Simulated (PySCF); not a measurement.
# C₄H₈OSi: what the fields show

Input file:

```
{"job": {"kind": "nmr", "xc": "revPBE", "basis": "pcSseg-1", "pop": false}, "charge": 0, "multiplicity": 1}
O      2.102759     0.585058    -1.383474
C      1.216970     0.350829    -0.597841
C      0.800191    -1.083544    -0.220861
C     -0.647538    -1.158526     0.328057
Si    -1.343870     0.615037     0.193427
C      0.369590     1.421765     0.083362
H      1.534798    -1.443657     0.520463
H      0.951208    -1.703801    -1.116910
H     -1.255665    -1.890655    -0.223867
H     -0.661548    -1.475940     1.382698
H     -2.146932     1.048001     1.371552
H     -2.143986     0.824603    -1.047710
H      0.731642     1.518438     1.125026
H      0.492381     2.392393    -0.413922
```

Launched as:

```sh
OMP_NUM_THREADS=1 python ens_run.py task.json out
```

Geometry: B3LYP-D3(BJ)/def2-SVP; a saddle point, not a minimum.

Computed with revPBE/pcSseg-1, SCF density, gas phase, non-relativistic (PySCF 2.14.0).

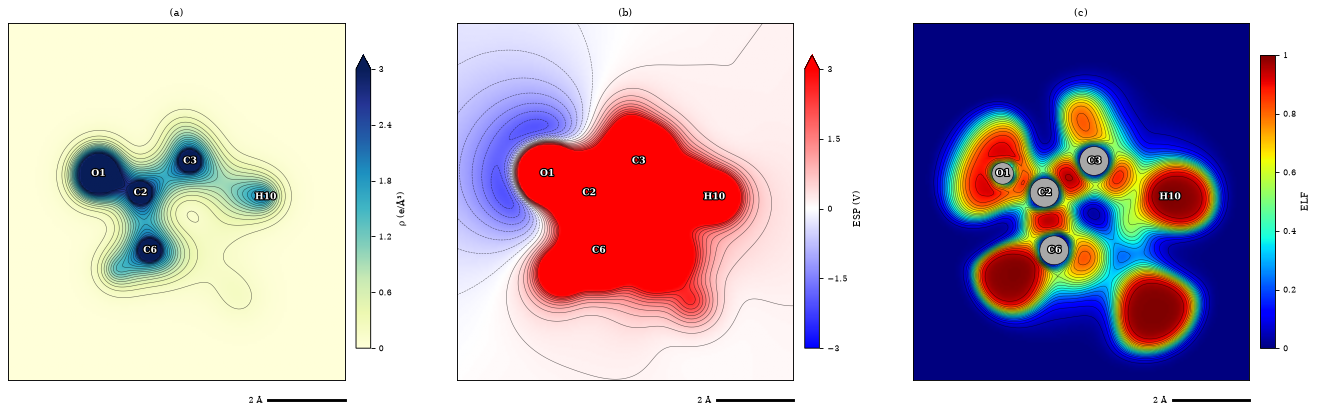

Figure 1. (a) total electron density; (b) molecular electrostatic potential; (c) ELF on the plane of atoms O1, C2 and C6. Grey discs cover the atomic cores in the ELF map.

Q: What do the fields say about this system?

A:
- Atoms in the plane: O, C and H.
- C–O (1.21 Å): ρ at the midpoint is about 3.3 e/Å³; the ELF peaks at about 0.85 between the atoms; a short, multiple covalent bond.
- C–C (1.53 Å): the density is about 1.6 e/Å³ at the midpoint; the ELF peaks at about 0.95 between the atoms; a covalent bond.
- The ELF also peaks beside O1, away from the bonds: lone-pair regions.
- In this plane, outside the dense part of the molecule, the potential is most negative (−2.0 V) near O1.

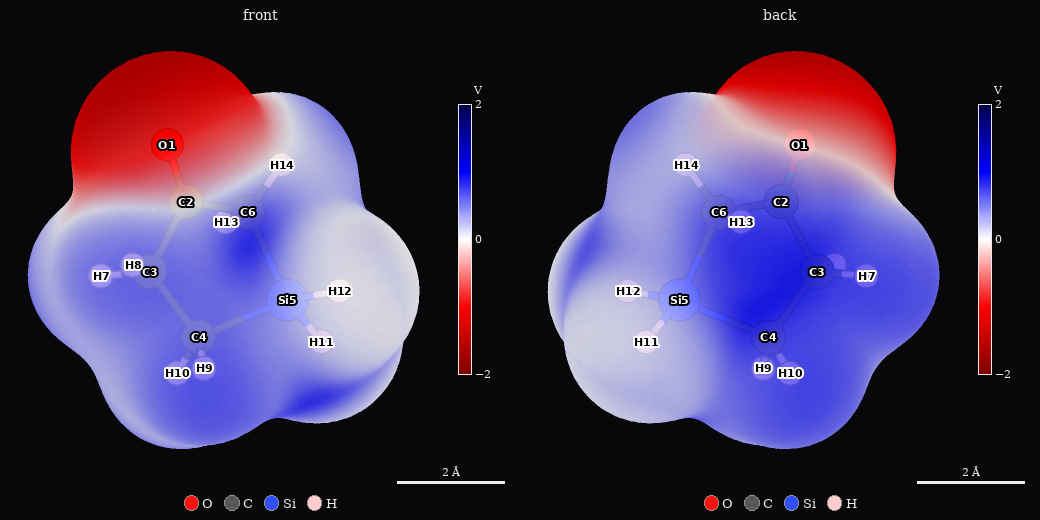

Figure 2. The molecular electrostatic potential painted on the density surface at 0.001 e/bohr³, seen from the front and from behind; red is negative and blue positive.

Q: Where is the surface potential most negative and most positive?

A: The most negative region (about −1.5 V) lies over O1, the most positive (about +0.9 V) over the C, H and Si atoms. O1 is a likely acceptor of a hydrogen bond.

Q: What dipole moment does the calculation give?

A: Its dipole moment is 2.72 D.

The revPBE/pcSseg-1 NMR shielding run behind this (14 atoms in its input) took 30 s of wall time on one thread of Intel Xeon Platinum 8488C, with a peak memory of 0.6 GiB. The host was shared with other jobs, which can slow a run.
